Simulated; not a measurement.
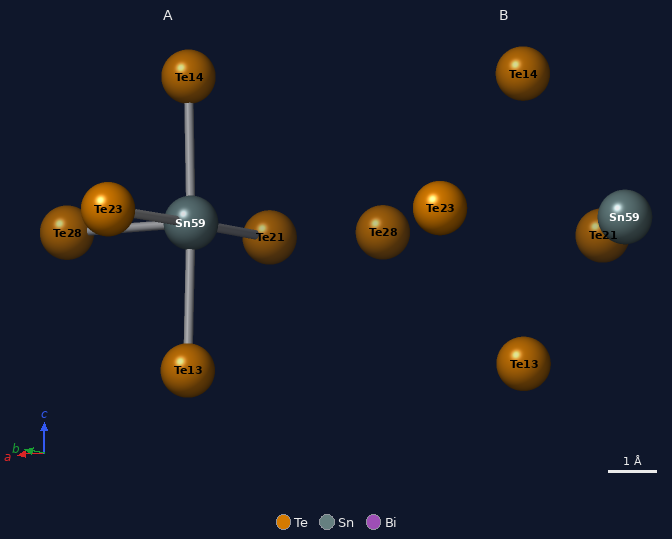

Two geometries of a defect cell of composition Te31Sn31Bi (cell charge −1), drawn at one scale. One is the start of a relaxation, the other its converged end. The picture is a ball-and-stick view of the atoms within 4.2 Å of the atom that moves most (axes of the cell of the calculation (origin shifted)), seen from a free direction.

All numbers below come from DFT, PBEsol, PAW, plane waves. Set-up: plane-wave cutoff 420 eV; k-point mesh 1 × 1 × 1; mesh shifted by (0.25, 0.25, 0.25); collinear spin; atoms relaxed in a fixed cell; force threshold 0.03 eV/Å; at most 80 steps.

Q: Which of the two is the end point?

A: Structure B is the relaxed one. Sn59 moves most: 2.49 Å along −a. By element the largest moves are Sn 2.49 Å, Te 0.49 Å, Bi 0.19 Å. The lattice vectors keep their values. Among the contacts that change: Te28–Sn59 3.160 → 6.136 Å, Te14–Sn59 3.132 → 4.130 Å, Te23–Sn59 3.159 → 4.130 Å, Te21–Sn59 3.074 → 3.924 Å. Bonds break, among them: Te14–Sn59 (3.13 → 4.13 Å), Te23–Sn59 (3.16 → 4.13 Å), Te28–Sn59 (3.16 → 6.14 Å). After 22 geometry steps the energy has fallen by 1.620 eV per cell of the calculation. Largest force component: 0.43 eV/Å at the start, 0.012 eV/Å at the end. The program noted that the starting moments weren't kept. The run may lie on a higher electronic state than the lowest, so the end point isn't shown to be the ground-state structure. The run took 37 s on 1 × NVIDIA GB200 with 8 threads of Arm Neoverse-V2, peak memory 2.5 GiB.

Limits of the set-up: the cell is charged, on a uniform background, and energies carry no finite-size correction.
